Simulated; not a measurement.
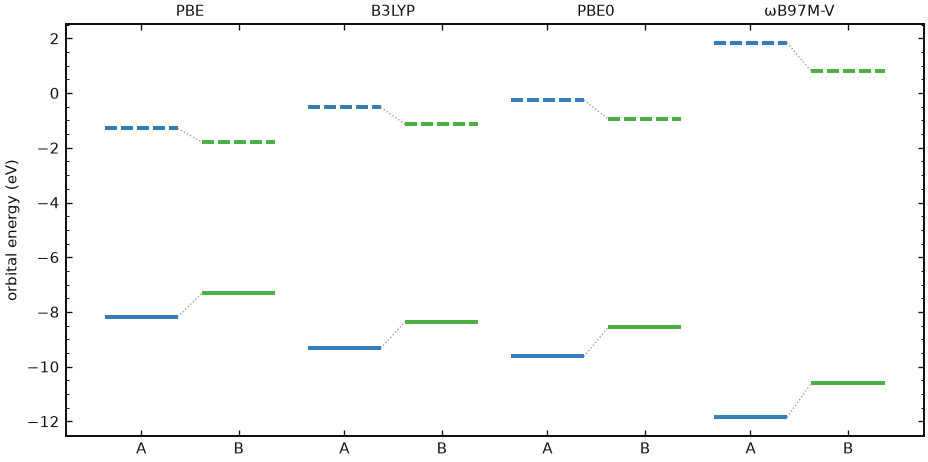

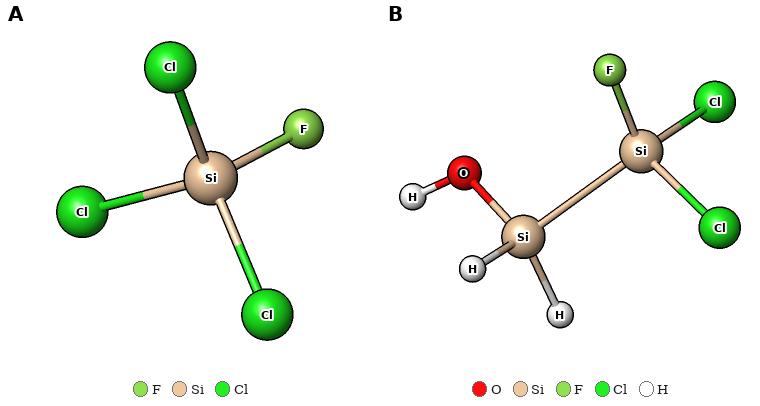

One change: A, SiCl₃F (SMILES F[Si](Cl)(Cl)Cl), becomes B, Si₂H₃OCl₂F (SMILES O[SiH2][Si](F)(Cl)Cl). Cl on Si is replaced by SiH₃O (bound through Si). HOMO (solid) and LUMO (dashed) computed in def2-TZVPP at PBE0-D4/def2-TZVP geometries, both minima by their frequencies, gas phase. Empty levels above zero depend strongly on the basis.

What does the change do to HOMO and LUMO?

Answer. PBE: the HOMO rises by 0.87 eV, the LUMO falls by 0.50 eV, and the separation goes from 6.89 to 5.52 eV. B3LYP: the HOMO rises by 0.96 eV, the LUMO falls by 0.62 eV, and the separation goes from 8.80 to 7.22 eV. PBE0: the HOMO rises by 1.07 eV, the LUMO falls by 0.69 eV, and the separation goes from 9.37 to 7.61 eV. ωB97M-V: the HOMO rises by 1.26 eV, the LUMO falls by 1.05 eV, and the separation goes from 13.70 to 11.39 eV.

Do the functionals agree on the effect?

Answer. They agree on the direction for both levels; the HOMO shift lies between 0.87 and 1.26 eV and the LUMO shift between −1.05 and −0.50 eV, while the separations themselves differ by up to 6.8 eV between functionals.

Caveats: one conformer of each flexible molecule.
